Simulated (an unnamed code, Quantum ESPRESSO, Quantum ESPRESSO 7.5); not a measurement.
## honeycomb BP, 1 layer: biaxial strain by an ASE script

Aim: band edges, gap and stiffness of honeycomb BP, 1 layer under biaxial strain.

Calculated with Quantum ESPRESSO 7.5; plane-wave DFT, PBE, GBRV ultrasoft pseudopotentials (geometry by the unnamed code with PAW datasets; geometry under PBE).

## 1. Starting point

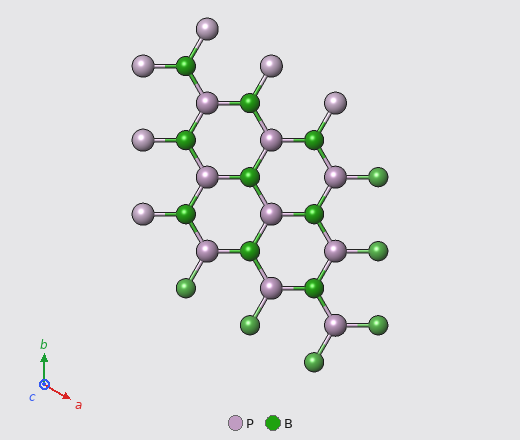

The starting structure, seen from above (phosphorus pink, boron green). 3×3×1 cells are drawn. Some periodic images of atoms are drawn too.

The cell holds 2 atoms: 1 P and 1 B. Its edges and angles: a = 3.210 Å, b = 3.210 Å, c = 15.000 Å, α = 90.0°, β = 90.0°, γ = 120.0°. It derives from BP. Vacuum lies along c.

This sheet is a model structure: its symmetry is held, and its stability is not tested here.

## 2. Geometry from the unnamed code

The geometry comes first, from a plane-wave PAW code, so that the later runs on this slab share one structure.

input.yaml reads:

```yaml
crystal:
  lattice:
    - [3.21, 0.0, 0.0]
    - [-1.605, 2.7799415461, 0.0]
    - [0.0, 0.0, 15.0]
  atoms:
    - { symbol: P, position: [0.6666666667, 0.3333333333, 0.5] }
    - { symbol: B, position: [0.3333333333, 0.6666666667, 0.5] }
kpoints:
  mp_grid: { grid: [12, 12, 1] }
hamiltonian:
  xc: pbe
scf:
  occupations: { method: fermi_dirac, width: 0.05 }
  convergence: { dr2_threshold: 1.0e-08 }
efield:
  axis: 3
  dipole_correction: true
  ramp_position: 0.97
  ramp_width: 0.04
relax:
  f_tol: 0.01
  cell: { fix: [c, alpha, beta] }
output:
  write_potential: true
  write_density: true
  volumetric_format: npy
```

The run is started by

```sh
$ dft run input.yaml --threads 2 --pin off --max-ram 4096MiB --backend cpu --events-out ev --progress --plain --runs-dir out
```

Numbers of over 12 decimals in the logs are rounded to 6 here.

The log of the run:

```text
Warning: relax.cell: scf.convergence.dr2_threshold = 1e-8 eV is looser than the 2e-10 eV advised for a relaxation that steers and ends on the stress (1e-10 eV for each atom of the cell: 2). What an SCF threshold leaves in a stress goes as its square root, and in the free energy as the threshold itself, and one threshold admits the most on a small cell: [figures from the program's tests cut] Set scf.convergence.dr2_threshold to 2e-10 eV or tighter. The threshold is an SCF's pass mark: one that does not reach it within its budget of iterations ends unconverged, or closes short of it on a stop that the run arms, and scf.convergence.dr2_threshold's page says what that costs each kind of run
Engine: dft, aarch64-unknown-linux-gnu
Pseudopotentials: kind: paw
Pseudopotential: P, paw, valence charge 5, recommended cutoff 420 eV (normal), P.paw
Pseudopotential: B, paw, valence charge 3, recommended cutoff 420 eV (normal), B.paw
Functional definition: PBE
  parameter kappa = 0.804
  parameter beta = 0.066725
  exchange = pbe_x(kappa = kappa, mu = beta*pi^2/3)
  correlation = pbe_c(beta = beta)
Crystal: 2 atoms, lattice volume = 133.854 Å³
Basis set: ecut = 420 eV, 2655 PW (Γ), exchange–correlation on 48×48×216 points (8 copies of the dense FFT grid, shifted against one another)
Bands: 8, of which v1, the nominal top of the filled ones, is band 4 counted from 1 (3 counted from 0)
Symmetry: 6 space group operations
k-points: 19 of 144 (time reversal used)
Non-local potential: P, projectors of the file, l = 0: 2, l = 1: 2, l = 2: 2
Non-local potential: B, projectors of the file, l = 0: 2, l = 1: 2, l = 2: 1
PAW form: soft (Blöchl's): semilocal exchange-correlation on the pseudo side does not see the compensation charge
PAW one-centre angular grid: P, 110 points (default); XC on 64 Gauss nodes
PAW one-centre angular grid: B, 110 points (default); XC on 64 Gauss nodes
Initial density: superposition of atomic densities (neutral atoms: chi_scale 0, normalization atom), corrected by the library's trained network
Initial wavefunctions: pseudopotential atomic-orbital guess
Functional: x = pbe(κ = 0.804, μ = 0.219515), c = pbe(β = 0.066725)
SCF iter   1: F=—  HF=-911.681593 eV  |F-HF|=—  |Δ(HF+E_count)|=         —  Δρ=1.09e-3  dr2=1.74e-3  ethr=1.77e-3  p=-0.001 e·Å  D=-1.43e-3 V/Å  ΔV_dip=0.02 eV  dr2_dipole=1.71e-6  V_vac-E_F(+/−)=4.64/4.61 eV  ⟨swp⟩=6.8  Hψ=1529  notcnv=0
efield: sawtooth ramp at fractional position 0.9700 (set: `efield.ramp_position`, or a place that a band, a saddle search or an elastic batch's reference lends), width 0.0400; the density the first Hamiltonian is built on has a dipole p = -0.001 e·Å; the dipole correction subtracts the counter field D = -1.43e-3 V/Å, which shifts the + side's vacuum level by +0.02 eV against the − side's; the planar-averaged density in the ramp window peaks in size at 1.2e-4 e/Å³
preconditioner: auto → none  [insulator: Δε(μ)=0.860 eV  Ē_g=11.238 eV  σ=0.050 eV  W_gap=1.00  n_scr=8 (ndim 8)  ℏωp=9.1 eV  f_vac=0.684  D(μ)=0.00/eV (n_scr^D=0)  ε∞_Penn≈1.7]
SCF iter   2: F=—  HF=-911.683233 eV  |F-HF|=—  |Δ(HF+E_count)|=   1.64e-3  Δρ=4.07e-4  dr2=1.98e-4  ethr=2.18e-5  p=-0.000 e·Å  D=-3.55e-4 V/Å  ΔV_dip=0.01 eV  dr2_dipole=1.75e-8  V_vac-E_F(+/−)=4.65/4.64 eV  ⟨swp⟩=2.5  Hψ=465  notcnv=0
SCF iter   3: F=—  HF=-911.683555 eV  |F-HF|=—  |Δ(HF+E_count)|=   3.22e-4  Δρ=1.75e-4  dr2=3.33e-5  ethr=2.47e-6  p=-0.000 e·Å  D=-5.09e-4 V/Å  ΔV_dip=0.01 eV  dr2_dipole=7.90e-7  V_vac-E_F(+/−)=4.66/4.65 eV  ⟨swp⟩=2.7  Hψ=276  notcnv=0
SCF iter   4: F=—  HF=-911.683638 eV  |F-HF|=—  |Δ(HF+E_count)|=   8.29e-5  Δρ=4.58e-5  dr2=1.32e-5  ethr=4.16e-7  p=0.000 e·Å  D=6.54e-4 V/Å  ΔV_dip=-0.01 eV  dr2_dipole=2.58e-6  V_vac-E_F(+/−)=4.66/4.67 eV  ⟨swp⟩=2.3  Hψ=282  notcnv=0
SCF iter   5: F=—  HF=-911.683635 eV  |F-HF|=—  |Δ(HF+E_count)|=   2.47e-6  Δρ=1.97e-5  dr2=8.13e-7  ethr=1.64e-7  p=-0.000 e·Å  D=-9.37e-5 V/Å  ΔV_dip=0.00 eV  dr2_dipole=5.52e-8  V_vac-E_F(+/−)=4.67/4.67 eV  ⟨swp⟩=2.0  Hψ=189  notcnv=0
SCF iter   6: F=—  HF=-911.683639 eV  |F-HF|=—  |Δ(HF+E_count)|=   3.36e-6  Δρ=8.05e-6  dr2=1.08e-7  ethr=1.02e-8  p=0.000 e·Å  D=2.26e-6 V/Å  ΔV_dip=-0.00 eV  dr2_dipole=1.23e-11  V_vac-E_F(+/−)=4.67/4.67 eV  ⟨swp⟩=2.5  Hψ=241  notcnv=0
SCF iter   7: F=-911.683639 eV  HF=-911.683639 eV  |F-HF|=5.20e-8  |Δ(HF+E_count)|=   1.61e-9  Δρ=1.71e-6  dr2=2.94e-9  ethr=1.25e-10  p=0.000 e·Å  D=1.73e-6 V/Å  ΔV_dip=-0.00 eV  dr2_dipole=1.45e-12  V_vac-E_F(+/−)=4.67/4.67 eV  ⟨swp⟩=8.3  Hψ=982  notcnv=0
SCF 1 converged in 7 iterations: F = -911.683639 eV  dr2 = 2.94e-9
  greatest PAW one-centre occupation: 0.776 electrons in one spin orbital (limit 2), on the P atom at site 0 (counted from 0), in its partial waves of l = 0
relax step   1: F+E_penalty+E_count = -911.68363881 eV  Δ(F+E_penalty+E_count) = +0.000e0 eV  max|allowed force component| = 8.266e-7 eV/Å  Δτ_max = 0.0000 Å  P = +0.103 GPa  Ω = 133.854 Å³  fix = [c, alpha, beta]  reactions: c -0.000 GPa  (7 SCF iters, accepted)
Crystal: 2 atoms, lattice volume = 134.017 Å³
Initial density: handed on by an earlier stage of this run
Initial wavefunctions: those handed on with the density
iter 1 solved again at ethr=4.43e-7 eV; its pass at ethr=3.10e-3 eV (dr2=3.54e-5 eV) is discarded
SCF iter   1: F=—  HF=-911.683744 eV  |F-HF|=—  |Δ(HF+E_count)|=         —  Δρ=1.34e-4  dr2=3.73e-5  ethr=4.43e-7  p=0.000 e·Å  D=1.73e-6 V/Å  ΔV_dip=-0.00 eV  dr2_dipole=1.51e-12  V_vac-E_F(+/−)=4.67/4.67 eV  ⟨swp⟩=2.4  Hψ=1405  notcnv=0
efield: sawtooth ramp at fractional position 0.9700 (set: `efield.ramp_position`, or a place that a band, a saddle search or an elastic batch's reference lends), width 0.0400; the density the first Hamiltonian is built on has a dipole p = 0.000 e·Å; the dipole correction subtracts the counter field D = 1.73e-6 V/Å, which shifts the + side's vacuum level by -0.00 eV against the − side's; the planar-averaged density in the ramp window peaks in size at 2.0e-7 e/Å³
preconditioner: auto → none  [insulator: Δε(μ)=0.899 eV  Ē_g=11.241 eV  σ=0.050 eV  W_gap=1.00  n_scr=8 (ndim 8)  ℏωp=9.1 eV  f_vac=0.685  D(μ)=0.00/eV (n_scr^D=0)  ε∞_Penn≈1.7]
SCF iter   2: F=—  HF=-911.683735 eV  |F-HF|=—  |Δ(HF+E_count)|=   9.16e-6  Δρ=3.85e-5  dr2=2.42e-6  ethr=4.43e-7  p=0.000 e·Å  D=7.15e-7 V/Å  ΔV_dip=-0.00 eV  dr2_dipole=2.25e-13  V_vac-E_F(+/−)=4.67/4.67 eV  ⟨swp⟩=2.1  Hψ=214  notcnv=0
[...]
efield: sawtooth ramp at fractional position 0.9700 (set: `efield.ramp_position`, or a place that a band, a saddle search or an elastic batch's reference lends), width 0.0400; the density the first Hamiltonian is built on has a dipole p = 0.000 e·Å; the dipole correction subtracts the counter field D = 4.20e-7 V/Å, which shifts the + side's vacuum level by -0.00 eV against the − side's; the planar-averaged density in the ramp window peaks in size at 1.7e-7 e/Å³
preconditioner: auto → none  [insulator: Δε(μ)=0.901 eV  Ē_g=11.235 eV  σ=0.050 eV  W_gap=1.00  n_scr=8 (ndim 8)  ℏωp=9.1 eV  f_vac=0.685  D(μ)=0.00/eV (n_scr^D=0)  ε∞_Penn≈1.7]
SCF iter   2: F=—  HF=-911.683754 eV  |F-HF|=—  |Δ(HF+E_count)|=   1.01e-5  Δρ=4.04e-5  dr2=2.67e-6  ethr=4.83e-7  p=-0.000 e·Å  D=-2.84e-7 V/Å  ΔV_dip=0.00 eV  dr2_dipole=5.68e-13  V_vac-E_F(+/−)=4.67/4.67 eV  ⟨swp⟩=2.1  Hψ=210  notcnv=0
SCF iter   3: F=—  HF=-911.683752 eV  |F-HF|=—  |Δ(HF+E_count)|=   1.85e-6  Δρ=1.24e-5  dr2=1.71e-7  ethr=3.33e-8  p=0.000 e·Å  D=2.75e-7 V/Å  ΔV_dip=-0.00 eV  dr2_dipole=6.11e-13  V_vac-E_F(+/−)=4.67/4.67 eV  ⟨swp⟩=2.3  Hψ=224  notcnv=0
SCF iter   4: F=—  HF=-911.683752 eV  |F-HF|=—  |Δ(HF+E_count)|=   2.46e-8  Δρ=4.40e-6  dr2=1.73e-8  ethr=2.14e-9  p=-0.000 e·Å  D=-5.66e-7 V/Å  ΔV_dip=0.00 eV  dr2_dipole=1.73e-12  V_vac-E_F(+/−)=4.68/4.68 eV  ⟨swp⟩=2.6  Hψ=227  notcnv=0
SCF iter   5: F=-911.683752 eV  HF=-911.683752 eV  |F-HF|=3.45e-10  |Δ(HF+E_count)|=   1.01e-9  Δρ=7.24e-7  dr2=7.71e-10  ethr=1.25e-10  p=0.000 e·Å  D=2.45e-6 V/Å  ΔV_dip=-0.00 eV  dr2_dipole=3.51e-11  V_vac-E_F(+/−)=4.68/4.68 eV  ⟨swp⟩=9.1  Hψ=806  notcnv=0
SCF 3 converged in 5 iterations: F = -911.683752 eV  dr2 = 7.71e-10
relax step   3: F+E_penalty+E_count = -911.68375172 eV  Δ(F+E_penalty+E_count) = -1.736e-5 eV  max|allowed force component| = 2.029e-6 eV/Å  Δτ_max = 0.0000 Å  P = -0.000 GPa  Ω = 134.187 Å³  energy of the carried Pulay correction = -4.810e-5 eV  fix = [c, alpha, beta]  reactions: c -0.001 GPa  (5 SCF iters, accepted)
Initial wavefunctions: pseudopotential atomic-orbital guess (no wavefunctions were taken with the density)
iter 1 solved again at ethr=1.42e-6 eV; its pass at ethr=3.10e-3 eV (dr2=1.13e-4 eV) is discarded
SCF iter   1: F=—  HF=-911.683808 eV  |F-HF|=—  |Δ(HF+E_count)|=         —  Δρ=3.40e-6  dr2=2.59e-9  ethr=1.42e-6  p=0.000 e·Å  D=2.45e-6 V/Å  ΔV_dip=-0.00 eV  dr2_dipole=2.70e-11  V_vac-E_F(+/−)=4.68/4.68 eV  ⟨swp⟩=3.5  Hψ=2050  notcnv=0
efield: sawtooth ramp at fractional position 0.9700 (set: `efield.ramp_position`, or a place that a band, a saddle search or an elastic batch's reference lends), width 0.0400; the density the first Hamiltonian is built on has a dipole p = 0.000 e·Å; the dipole correction subtracts the counter field D = 2.45e-6 V/Å, which shifts the + side's vacuum level by -0.00 eV against the − side's; the planar-averaged density in the ramp window peaks in size at 1.6e-7 e/Å³
eigensolver tolerance schedule: the retry pair's looser diagonalisation over-reported the residual by 43748.06 of it (diagonalisation noise at an unbounded share of the residual, at the tolerance the schedule requests for it); recorded, not acted on — ethr = c·dr2/N_el stays at c = 1.0e-1
preconditioner: auto → none  [insulator: Δε(μ)=0.897 eV  Ē_g=11.239 eV  σ=0.050 eV  W_gap=1.00  n_scr=8 (ndim 8)  ℏωp=9.1 eV  f_vac=0.685  D(μ)=0.00/eV (n_scr^D=0)  ε∞_Penn≈1.7]
SCF iter   2: F=—  HF=-911.683813 eV  |F-HF|=—  |Δ(HF+E_count)|=   4.43e-6  Δρ=1.92e-6  dr2=1.66e-9  ethr=3.24e-11  p=-0.000 e·Å  D=-1.82e-6 V/Å  ΔV_dip=0.00 eV  dr2_dipole=9.82e-12  V_vac-E_F(+/−)=4.68/4.68 eV  ⟨swp⟩=14.7  Hψ=1388  notcnv=0
SCF iter   3: F=-911.683813 eV  HF=-911.683813 eV  |F-HF|=1.39e-7  |Δ(HF+E_count)|=   1.28e-7  Δρ=1.11e-6  dr2=2.56e-10  ethr=2.08e-11  p=0.000 e·Å  D=2.18e-7 V/Å  ΔV_dip=-0.00 eV  dr2_dipole=1.63e-12  V_vac-E_F(+/−)=4.68/4.68 eV  ⟨swp⟩=6.7  Hψ=938  notcnv=0
SCF 4 converged in 3 iterations: F = -911.683813 eV  dr2 = 2.56e-10
relax step   4: F+E_penalty+E_count = -911.68381284 eV  Δ(F+E_penalty+E_count) = -6.112e-5 eV  max|allowed force component| = 5.090e-7 eV/Å  Δτ_max = 0.0000 Å  P = +0.001 GPa  Ω = 134.187 Å³  fix = [c, alpha, beta]  reactions: c -0.000 GPa  stress off target by 9.37e-4 GPa on what of the cell is left free  SCF on the basis re-selected at this cell (its energy is not comparable with the rows above)  (3 SCF iters)
basis re-selected at this cell: Δ(F+E_penalty+E_count) = -6.112e-5 eV, ΔP = +0.001 GPa vs the last step (what re-selecting the basis moved, of the pressure what is left beyond the Pulay correction that the steps carried, after the strain that the cell walked since its last selection, with what the two solves' SCF thresholds leave and, on support functions, any second-order correction that the steps lacked; it is no m [...]
WARN: The output density's exchange-correlation potential varies sharply where the density is thin. Do not read a vacuum level from v_tot or v_xc, or from such a field of the output density. On a cell that repeats whose density bears no net charge and no dipole along the vacuum's axis use v_es (v_loc + v_h of the components); under efield.dipole_correction with no amplitude use v_es + v_field, which holds any externa [...]
SCF converged after 3 iterations
Free energy (F): -911.683813 eV
Harris-Foulkes:  -911.683813 eV  (|F-HF|=1.39e-7)
Internal energy: -911.683809 eV  (E = F + TS)
E sigma→0 (E₀):  -911.683811 eV
Entropy (-TS):   -0.000004 eV (-0.002 meV/atom)
Fermi energy:    -2.213955 eV
Dipole field:    D = -0.000002 V/Å  (p = -0.000001 e·Å, saw-weighted, corrected)
Work function:   Φ+ = 4.6752 eV   Φ− = 4.6752 eV
Levels:          The Fermi level and band energies are counted from a zero that moves with the ramp; work functions are not
--- Per-component energies (eV) ---
  E_band       = -69.412819
  E_kinetic    = 118.412817
  E_local      = -1313.436848  (includes V_loc(G=0)·N_el)
  E_nonlocal   = 45.928922
  E_hartree    = 593.944331
  E_xc         = -92.986404
  E_vxc        = -97.888623  (∫ρ·V_xc dr)
  E_paw        = -648.085865  (= ΣΔE_a)
  E_vpaw       = -10.317845  (= ΣTr[D̂ρ^β])
  E_aug_tail   = 0.000000  (compensation charges beyond the density's cutoff)
  E_efield     = 0.000000  (sawtooth field / dipole correction)
  E_vefield    = 0.000002  (∫n·V_field dr)
  E_ewald      = 384.539238
  E_smearing   = -0.000004  (= −TS)
  E_closure    = -0.000000  (closes the sum)
  Σ components = -911.683813   (vs F -911.683813, Δ=0.00e0)
--- Forces (eV/Å), atoms counted from 1 ---
  atom   1  P      0.00000000    -0.00000000     0.00000234
  atom   2  B      0.00000000    -0.00000000     0.00000132
  max |Σ_I F_I| component: 3.67e-6 eV/Å
--- Stress (GPa, compression-positive) ---
        0.000937       0.000000       0.000000
        0.000000       0.000937      -0.000000
       -0.000000      -0.000000      -0.000269
  P = ⅓ Tr σ = 0.0005 GPa (0.005 kbar)
--- Band table (eV; the first three rows and the last of 19) ---
  k-point 0: bands = ["-16.3397", "-6.7972", "-4.3242", "-4.3242", "1.0920", "1.9851", "1.9851", "2.3431"]
  k-point 1: bands = ["-16.2344", "-6.6829", "-4.8603", "-4.5278", "1.2092", "1.7972", "2.4128", "2.4741"]
  k-point 2: bands = ["-15.9213", "-6.3424", "-6.1217", "-4.9985", "1.2822", "1.6924", "2.8632", "3.3491"]
  k-point 18: bands = ["-12.9188", "-10.5719", "-8.9207", "-2.6625", "-1.7654", "3.7196", "4.6080", "5.7809"]
--- Relaxed structure (3 steps of the walk, 3 accepted, 1 SCFs on fresh bases) ---
  F+E_penalty+E_count = -911.68381284 eV   max|allowed force component| = 5.090e-7 eV/Å   (the final SCF, on the basis selected at the relaxed cell)
  cell:  # Å, volume = 134.1872 Å³
    - [3.213991, 0, 0]
    - [-1.606995, 2.783398, 0]
    - [0, 0, 15.0]
  atoms:
    - { symbol: P, position: [0.666667, 0.333333, 0.500000] }
    - { symbol: B, position: [0.333333, 0.666667, 0.500000] }
```

It took 4.8 s on 2 threads of Arm Neoverse V1, shared host; peak memory 0.36 GiB; 9.3 s of CPU time.

Step by step:

| step | energy less that of the first step (eV) | largest force component (eV/Å) | pressure (GPa) | volume (Å³) |
| --- | --- | --- | --- | --- |
| 1 | 0.0000 | 0.0000 | 0.10 | 133.85 |
| 2 | -0.0001 | 0.0000 | 0.05 | 134.02 |
| 3 | -0.0001 | 0.0000 | 0.00 | 134.19 |
| 4* | -0.0002 | 0.0000 | 0.00 | 134.19 |

Relaxation steps marked * repeat the geometry before them on a plane-wave basis chosen anew for their cell, so energy and pressure can jump there.

Forces are held to the 6 operations that the run works with; a distortion that breaks them can't arise in this run.

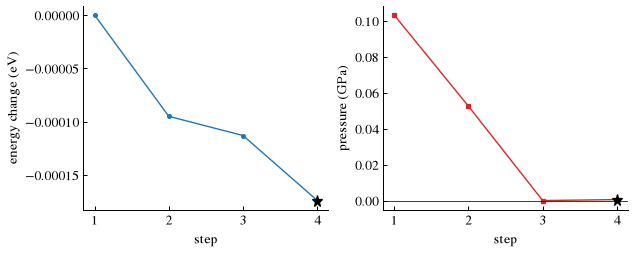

Energy and pressure along the relaxation. Stars mark steps on a basis chosen anew.

| cell as run | before | after | change |
| --- | --- | --- | --- |
| a (Å) | 3.210 | 3.214 | +0.1 % |
| b (Å) | 3.210 | 3.214 | +0.1 % |

Final coordinates:

```
P B
1.0
     3.21399    0.00000    0.00000
    -1.60700    2.78340    0.00000
     0.00000    0.00000   15.00000
P B
1 1
Direct
  0.66667 0.33333 0.50000
  0.33333 0.66667 0.50000
```

This step gave:

- free energy: -911.6838 eV
- Fermi energy: -2.214 eV
- gap by band count: 0.8971 eV
- symmetry operations: 6
- dipole along the normal: -1.39e-6 e·Å
- vacuum level at the upper face over a Fermi level inside the gap: 4.675 eV
- vacuum level at the lower face over a Fermi level inside the gap: 4.675 eV

(Continued in part 2 of 2.)

[Logs are printed without paths, hosts, clocks, repeated set-up lines and the standing remarks that a program may print on its own settings, such as how far it seeks lower states.]

[Hosts, paths, dates, database ids (printed as entryN), source tags and the programs' standing remarks are cut or masked in the printed files.]

[Maps of the electrostatic potential energy from the unnamed code leave out the sawtooth potential of an applied field or a dipole correction, so their vacuum need not be flat; planar profiles and work functions include it.]
